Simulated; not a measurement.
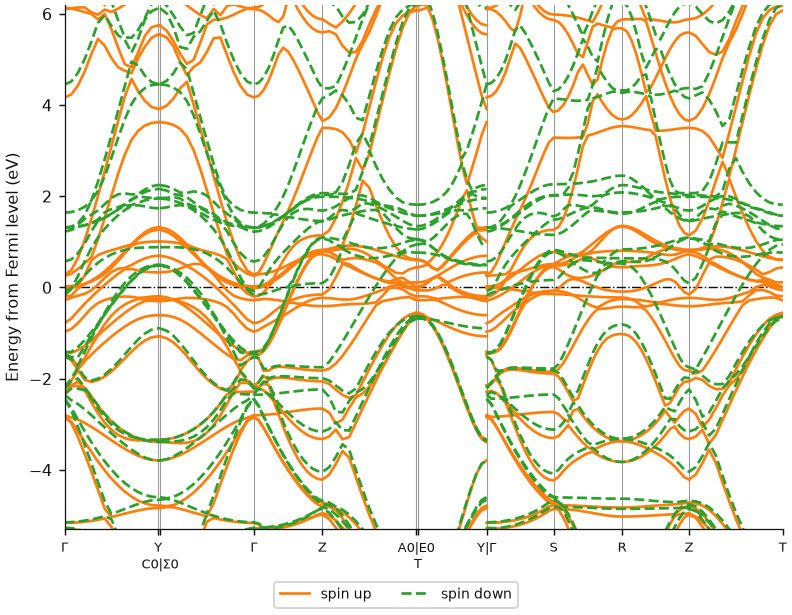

Band structure. Energies are counted from the Fermi level.

System: TiReS3, space group Cmmm (No. 65), 5 atoms in the cell.

Space group Cmmm (No. 65). a = 6.541 Å, b = 6.667 Å, c = 4.555 Å, α = 90.00°, β = 90.00°, γ = 90.00°
```csv
atom,site,symmetry,x,y,z
Ti,2b,mmm,0.5000,0.0000,0.0000
Re,2d,mmm,0.0000,0.0000,0.5000
S,2a,mmm,0.0000,0.0000,0.0000
S,4f,..2/m,0.2500,0.2500,0.5000
```

Computed with an electronic-structure code: DFT PBE, scalar-relativistic, plane waves, PAW, spin-polarised, 8×8×8 k mesh, 420 eV cutoff.

**Metal, semiconductor or insulator?**

A metal: bands cross the Fermi level along this path.

The structure is an invented one, so it need not be a known or stable phase. Spin-orbit coupling is left out, which matters for Re.

Cost: the run behind this (5 atoms in its input, 3 SCF iterations) needed 2.1 min of wall time on one thread of Arm Neoverse V2, with a peak memory of 0.77 GiB. The host was shared, and the program was a development build.
